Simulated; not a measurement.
# Run report: SiH₂OF, geometry relaxation

The run: geometry relaxation of SiH₂OF, multiplicity 2. Method and program: B3LYP/def2-SVP, UKS.

Figures and captions count atoms from 1; the log counts them from 0 in places.

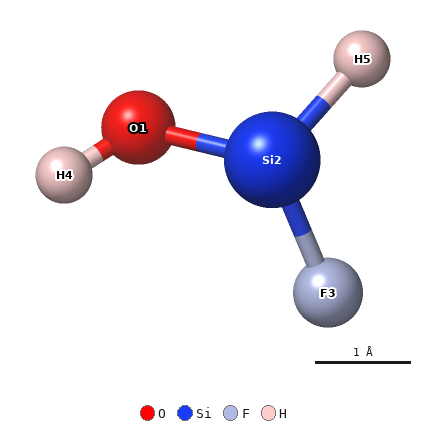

Fig. 1: The starting structure (ball-and-stick view, seen on its broad side; atoms are numbered from 1 in the order of the input).

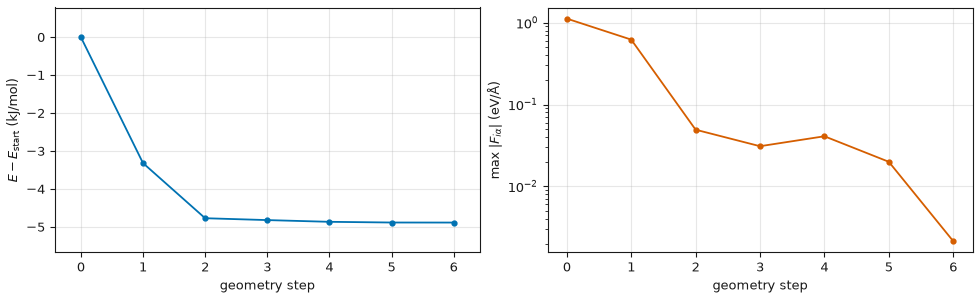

Fig. 2: Progress of the relaxation, step by step (the first geometry is step 0 here and step 1 in the log).

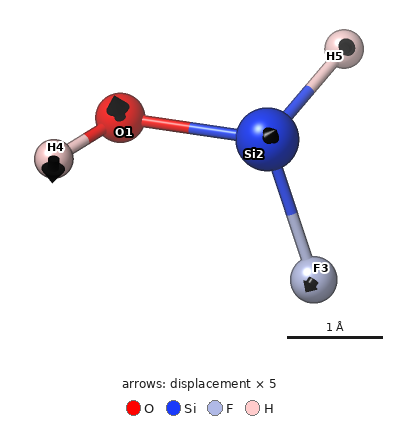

Fig. 3: The starting structure with the displacements as black arrows, magnified 5 times (ball-and-stick view, seen at a tilt). The two geometries are laid on each other by the best rigid fit. After 6 geometry steps the energy has fallen by 4.88 kJ/mol. Largest force component: 1.1 eV/Å at the start, 0.0021 eV/Å at the end. H4 moves most after the best rigid fit: 0.063 Å. Largest moves by element: H 0.063 Å, O 0.062 Å, Si 0.039 Å, F 0.032 Å. Among the contacts that change: Si2–F3 1.596 → 1.635 Å, O1–Si2 1.630 → 1.661 Å, Si2–H5 1.474 → 1.497 Å, O1–H4 0.958 → 0.965 Å. (Atoms are counted from 1 in the order of the input.)

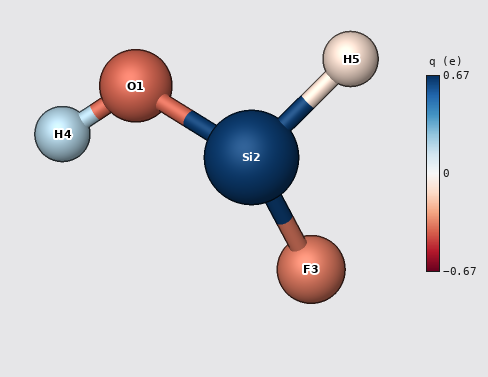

Fig. 4: Mulliken charges, as the colour of each atom (ball-and-stick view, seen at a tilt; atoms are numbered from 1 in the order of the input). By element: O −0.38, Si +0.63, F −0.35 and H −0.10 to +0.20 e.

These pictures come from the run below.

**The input**
```yaml
crystal:
  periodic: [false, false, false]
  atoms:
    - {symbol: O, position_ang: [-0.853500, -0.209200, -0.924100]}
    - {symbol: Si, position_ang: [0.378300, -0.009300, 0.123900]}
    - {symbol: F, position_ang: [0.180800, -0.922800, 1.417800]}
    - {symbol: H, position_ang: [-1.714200, 0.150200, -0.705600]}
    - {symbol: H, position_ang: [1.595600, -0.458500, -0.575800]}
basis:
  gaussian: {orbitals: def2-SVP}
hamiltonian: {xc: {name: B3LYP}}
relax: {}
magnetization: {spin_polarized: true, initial_magnetization: 1}
```

Run as:
```bash
dft run input.yaml --threads 1 --pin off --max-ram 3480MiB --events-out events.jsonl --progress --plain --runs-dir runs
```

**Log**
```
The last accepted step is kept in runs//last_step.txt (removed where the run ends without a failure and the disk answers)
Functional definition: B3LYP
  name "B3LYP"
  parameter a0 = 0.2
  parameter ax = 0.72
  parameter ac = 0.81
  exchange = (1 - a0 - ax)*slater_x + ax*b88_x + a0*exact_x
  correlation = (1 - ac)*vwn_rpa_c + ac*lyp_c
558 factors; integrals over basis functions are off by at most 3.4e-4 eV
mean field evaluation 1: about -12664.0866 eV, gradient 4.0e1 eV
mean field evaluation 2: about -12650.7708 eV, gradient 7.1e1 eV
mean field evaluation 4: about -12669.2837 eV, gradient 4.4e0 eV
mean field evaluation 8: about -12669.3440 eV, gradient 2.1e-2 eV
mean field -12669.34405373 eV, -465.5898063849 hartree, gradient 7.5e-5 eV, S^2 0.751355; 0 other end points of the search recorded, 0 dependent functions left out
the calculation of the forces begins
reference -12669.34423831 eV, -465.5898131679 hartree; 17, 16 occupied and 39, 40 virtual orbitals, 558 factors
relax step   1: F+E_penalty+E_count = -12669.34405373 eV  Δ(F+E_penalty+E_count) = +0.000e0 eV  max|allowed force component| = 1.122e0 eV/Å  Δτ_max = 0.0000 Å  (24 SCF iters, accepted)
these checks for a lower state are left out or cut short: starts, cluster_reference, orbital_swaps, neighbouring_geometries, increment
558 factors; integrals over basis functions are off by at most 3.5e-4 eV
mean field evaluation 16: about -12669.3692 eV, gradient 1.2e0 eV
mean field -12669.37843707 eV, -465.5910699491 hartree, gradient 3.3e-5 eV, S^2 0.751462; 0 other end points of the search recorded, 0 dependent functions left out
the calculation of the forces begins
reference -12669.37862161 eV, -465.5910767309 hartree; 17, 16 occupied and 39, 40 virtual orbitals, 558 factors
relax step   2: F+E_penalty+E_count = -12669.37843707 eV  Δ(F+E_penalty+E_count) = -3.438e-2 eV  max|allowed force component| = 6.213e-1 eV/Å  Δτ_max = 0.0164 Å  (27 SCF iters, accepted)
these checks for a lower state are left out or cut short: starts, cluster_reference, orbital_swaps, neighbouring_geometries, increment
558 factors; integrals over basis functions are off by at most 3.5e-4 eV
mean field -12669.39349391 eV, -465.5916232780 hartree, gradient 3.6e-5 eV, S^2 0.751543; 0 other end points of the search recorded, 0 dependent functions left out
the calculation of the forces begins
reference -12669.39367838 eV, -465.5916300571 hartree; 17, 16 occupied and 39, 40 virtual orbitals, 558 factors
relax step   3: F+E_penalty+E_count = -12669.39349391 eV  Δ(F+E_penalty+E_count) = -1.506e-2 eV  max|allowed force component| = 4.923e-2 eV/Å  Δτ_max = 0.0203 Å  (27 SCF iters, accepted)
these checks for a lower state are left out or cut short: starts, cluster_reference, orbital_swaps, neighbouring_geometries, increment
558 factors; integrals over basis functions are off by at most 3.5e-4 eV
mean field -12669.39400310 eV, -465.5916419904 hartree, gradient 3.7e-5 eV, S^2 0.751565; 0 other end points of the search recorded, 0 dependent functions left out
the calculation of the forces begins
reference -12669.39418744 eV, -465.5916487646 hartree; 17, 16 occupied and 39, 40 virtual orbitals, 558 factors
relax step   4: F+E_penalty+E_count = -12669.39400310 eV  Δ(F+E_penalty+E_count) = -5.092e-4 eV  max|allowed force component| = 3.093e-2 eV/Å  Δτ_max = 0.0108 Å  (26 SCF iters, accepted)
these checks for a lower state are left out or cut short: starts, cluster_reference, orbital_swaps, neighbouring_geometries, increment
558 factors; integrals over basis functions are off by at most 3.4e-4 eV
mean field evaluation 32: about -12669.3920 eV, gradient 4.2e-3 eV
mean field -12669.39447488 eV, -465.5916593278 hartree, gradient 3.7e-5 eV, S^2 0.751577; 0 other end points of the search recorded, 0 dependent functions left out
the calculation of the forces begins
reference -12669.39465922 eV, -465.5916661021 hartree; 17, 16 occupied and 39, 40 virtual orbitals, 558 factors
relax step   5: F+E_penalty+E_count = -12669.39447488 eV  Δ(F+E_penalty+E_count) = -4.718e-4 eV  max|allowed force component| = 4.092e-2 eV/Å  Δτ_max = 0.0172 Å  (26 SCF iters, accepted)
these checks for a lower state are left out or cut short: starts, cluster_reference, orbital_swaps, neighbouring_geometries, increment
558 factors; integrals over basis functions are off by at most 3.4e-4 eV
mean field -12669.39466588 eV, -465.5916663470 hartree, gradient 3.6e-5 eV, S^2 0.751585; 0 other end points of the search recorded, 0 dependent functions left out
the calculation of the forces begins
reference -12669.39485022 eV, -465.5916731215 hartree; 17, 16 occupied and 39, 40 virtual orbitals, 558 factors
relax step   6: F+E_penalty+E_count = -12669.39466588 eV  Δ(F+E_penalty+E_count) = -1.910e-4 eV  max|allowed force component| = 1.995e-2 eV/Å  Δτ_max = 0.0137 Å  (26 SCF iters, accepted)
these checks for a lower state are left out or cut short: starts, cluster_reference, orbital_swaps, neighbouring_geometries, increment
558 factors; integrals over basis functions are off by at most 3.4e-4 eV
mean field -12669.39467763 eV, -465.5916667786 hartree, gradient 5.3e-5 eV, S^2 0.751584; 0 other end points of the search recorded, 0 dependent functions left out
the calculation of the forces begins
reference -12669.39486197 eV, -465.5916735529 hartree; 17, 16 occupied and 39, 40 virtual orbitals, 558 factors
relax step   7: F+E_penalty+E_count = -12669.39467763 eV  Δ(F+E_penalty+E_count) = -1.174e-5 eV  max|allowed force component| = 2.140e-3 eV/Å  Δτ_max = 0.0021 Å  (20 SCF iters, accepted)
558 factors; integrals over basis functions are off by at most 3.4e-4 eV
mean field -12669.39467763 eV, -465.5916667786 hartree, gradient 5.3e-5 eV, S^2 0.751584; 1 other end points of the search recorded, 0 dependent functions left out
the calculation of the forces begins
reference -12669.39486197 eV, -465.5916735529 hartree; 17, 16 occupied and 39, 40 virtual orbitals, 558 factors
Total energy: -12669.39486197 eV, -465.5916735529 hartree
Atom 0 at    -0.847154    -0.155526    -0.954791 Å, force    -0.000467    -0.000159     0.002098 eV/Å
Atom 1 at     0.402166     0.021808     0.125762 Å, force     0.002140    -0.000199     0.000387 eV/Å
Atom 2 at     0.153056    -0.927459     1.433330 Å, force    -0.000824     0.000510    -0.001551 eV/Å
Atom 3 at    -1.737111     0.097307    -0.678912 Å, force    -0.001441    -0.000172    -0.001053 eV/Å
Atom 4 at     1.616044    -0.485731    -0.589189 Å, force     0.000592     0.000019     0.000118 eV/Å
Dipole moment:    -0.191639     0.257992    -0.056898 e Å
```

**Trajectory as extended XYZ (Å, eV, eV/Å), 7 frames, from step=1 to step=7**
```
5
Properties=species:S:1:pos:R:3:forces:R:3 step=1 energy=-12669.34405
O    -0.8535   -0.2092   -0.9241   -0.4645  -0.2412  -0.7285
Si    0.3783   -0.0093    0.1239    0.6660   1.1220  -0.1989
F     0.1808   -0.9228    1.4178   -0.1666  -0.8024   1.0792
H    -1.7142    0.1502   -0.7056   -0.3441   0.0933   0.0481
H     1.5956   -0.4585   -0.5758    0.3093  -0.1717  -0.1999
5
Properties=species:S:1:pos:R:3:forces:R:3 step=2 energy=-12669.37844
O    -0.8545   -0.1999   -0.9311   -0.3658  -0.0717  -0.3806
Si    0.3826    0.0050    0.1305    0.4696   0.5597  -0.1934
F     0.1827   -0.9299    1.4280   -0.1142  -0.4457   0.6213
H    -1.7271    0.1431   -0.7100   -0.0845   0.0003   0.0136
H     1.6033   -0.4680   -0.5813    0.0949  -0.0426  -0.0609
5
Properties=species:S:1:pos:R:3:forces:R:3 step=3 energy=-12669.39349
O    -0.8577   -0.1840   -0.9432   -0.0313   0.0056  -0.0268
Si    0.3933    0.0131    0.1302    0.0295   0.0492  -0.0143
F     0.1767   -0.9349    1.4425   -0.0198  -0.0243   0.0220
H    -1.7396    0.1306   -0.7066    0.0383  -0.0228   0.0192
H     1.6144   -0.4744   -0.5867   -0.0167  -0.0077  -0.0001
5
Properties=species:S:1:pos:R:3:forces:R:3 step=4 energy=-12669.39400
O    -0.8538   -0.1766   -0.9462   -0.0136   0.0161  -0.0077
Si    0.3958    0.0184    0.1306    0.0067  -0.0309   0.0024
F     0.1719   -0.9343    1.4406   -0.0121   0.0203  -0.0140
H    -1.7389    0.1214   -0.7010    0.0204  -0.0144   0.0159
H     1.6120   -0.4786   -0.5879   -0.0014   0.0089   0.0034
5
Properties=species:S:1:pos:R:3:forces:R:3 step=5 energy=-12669.39447
O    -0.8501   -0.1651   -0.9509   -0.0054   0.0126   0.0077
Si    0.3998    0.0207    0.1281   -0.0188  -0.0409   0.0233
F     0.1618   -0.9311    1.4378    0.0013   0.0339  -0.0396
H    -1.7386    0.1084   -0.6897    0.0212  -0.0094   0.0064
H     1.6141   -0.4825   -0.5891    0.0017   0.0038   0.0023
5
Properties=species:S:1:pos:R:3:forces:R:3 step=6 energy=-12669.39467
O    -0.8472   -0.1562   -0.9541   -0.0163   0.0066   0.0069
Si    0.4022    0.0221    0.1263   -0.0049  -0.0127   0.0056
F     0.1543   -0.9280    1.4339    0.0004   0.0093  -0.0101
H    -1.7379    0.0982   -0.6806    0.0200  -0.0054  -0.0031
H     1.6157   -0.4857   -0.5893    0.0009   0.0022   0.0008
5
Properties=species:S:1:pos:R:3:forces:R:3 step=7 energy=-12669.39468
O    -0.8472   -0.1555   -0.9548   -0.0005  -0.0002   0.0021
Si    0.4022    0.0218    0.1258    0.0021  -0.0002   0.0004
F     0.1531   -0.9275    1.4333   -0.0008   0.0005  -0.0016
H    -1.7371    0.0973   -0.6789   -0.0014  -0.0002  -0.0011
H     1.6160   -0.4857   -0.5892    0.0006   0.0000   0.0001
```

**Results in brief**

- outcome: converged
- total energy: −465.591674 hartree
- basis functions: 56
- largest force: 0.002 eV/Å
- ⟨S²⟩: 0.752
- SCF solution under orbital rotations: stable
- dipole moment: 1.57 D
- hardware: 1 thread of Arm Neoverse V1, 24 GiB of memory available, shared host
- wall time: 17 s
- peak memory: 0.14 GiB
